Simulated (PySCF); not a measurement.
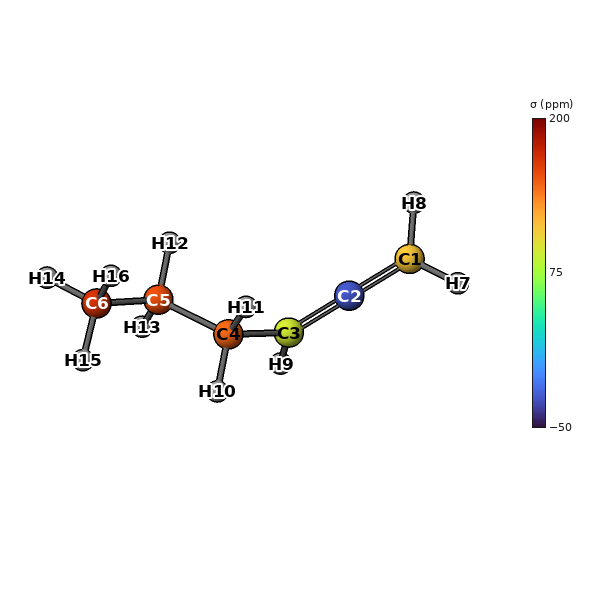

Atoms are coloured by their isotropic NMR shieldings (C only, the others grey). Computed geometry: PBE0-D3(BJ)/def2-SVP optimisation. No frequency run is at hand to confirm it as a minimum. Properties computed with GIAO KT2/pcSseg-1 NMR shielding, non-relativistic, gas phase (PySCF 2.14.0).

Which C atom is the most shielded (lowest chemical shift)?

Answer. C6 (166.4 ppm).

Which C atom is the least shielded (highest chemical shift)?

Answer. C2 (−24.7 ppm).

How wide is the range of C shifts?

Answer. 191.1 ppm.

Give the isotropic NMR shieldings of the C atoms atom by atom.

```json
{"atom": "C1", "σ (ppm)": "111.5"}
{"atom": "C2", "σ (ppm)": "−24.7"}
{"atom": "C3", "σ (ppm)": "93.2"}
{"atom": "C4", "σ (ppm)": "145.2"}
{"atom": "C5", "σ (ppm)": "153.4"}
{"atom": "C6", "σ (ppm)": "166.4"}
```

Time and hardware: the KT2/pcSseg-1 NMR shielding run behind this (16 atoms in its input) took 23 s (wall time) on one thread (processor not recorded).
